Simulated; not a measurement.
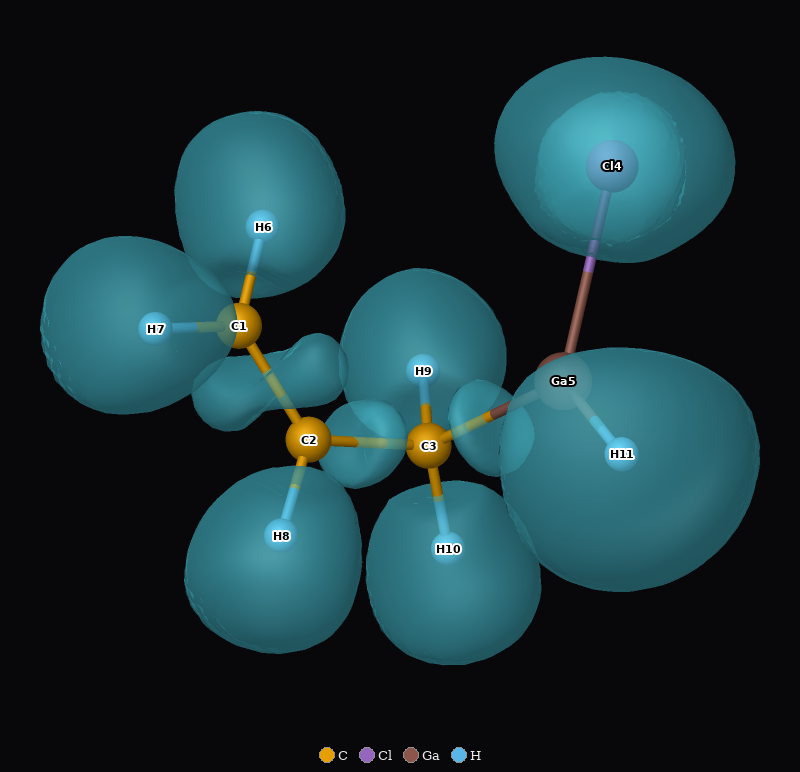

C$_{3}$H$_{6}$ClGa (SMILES C=C[CH2][GaH][Cl]). Isosurface of the electron localisation function at 0.8 (cyan), seen at a tilt. Core shells and regions of very low density are left out.

Geometry: r2SCAN-D4/def2-SVP.

The calculation used isolated molecule in a Gaussian basis; Kohn-Sham density functional theory, functional PBE0.

Input file:

```
crystal:
  periodic: [false, false, false]
  atoms:
    - symbol: C
      position_ang: [-1.594122, -0.061128, -0.528733]
    - symbol: C
      position_ang: [-0.383168, -0.603070, -0.767779]
    - symbol: C
      position_ang: [0.928922, 0.093950, -0.606019]
    - symbol: Cl
      position_ang: [0.418543, 1.663861, 2.435149]
    - symbol: Ga
      position_ang: [1.021373, -0.113377, 1.350418]
    - symbol: H
      position_ang: [-1.703651, 0.993767, -0.251479]
    - symbol: H
      position_ang: [-2.507277, -0.655058, -0.619647]
    - symbol: H
      position_ang: [-0.336223, -1.670509, -1.026613]
    - symbol: H
      position_ang: [0.883011, 1.166656, -0.844183]
    - symbol: H
      position_ang: [1.746091, -0.390733, -1.156666]
    - symbol: H
      position_ang: [1.256576, -1.388302, 2.205716]
basis:
  gaussian: {orbitals: def2-SVPD}
hamiltonian: {xc: {name: PBE0}}
output: {forces: true, orbitals: {seedname: orbitals}}
```

Run with:

```sh
dft run input.yaml --threads 2 --pin off --max-ram 4350MiB --events-out events.jsonl --progress --plain --runs-dir runs
```

**What do the ELF domains correspond to?**

At this value the surface marks out two regions between bonded C–C atoms (shared pairs), six regions around hydrogen nuclei, one lobe of the valence shell of C pointing towards Ga (polar bonds) and one region wrapped around Cl (its valence shell). Along the contacts the grid gives the following. C–C (1.35 Å): the ELF peaks at about 0.90 between the atoms: localised, covalent bonding. C–Ga (1.97 Å): the ELF peaks at about 0.90 in the valence shell of C, 0.6 Å from its nucleus, and is about 0.50 at the midpoint.

The run behind this (11 atoms in its input) needed 5.4 s on 2 threads of Intel Xeon Platinum 8488C (Sapphire Rapids). The host was shared with other jobs. The program was a development build.
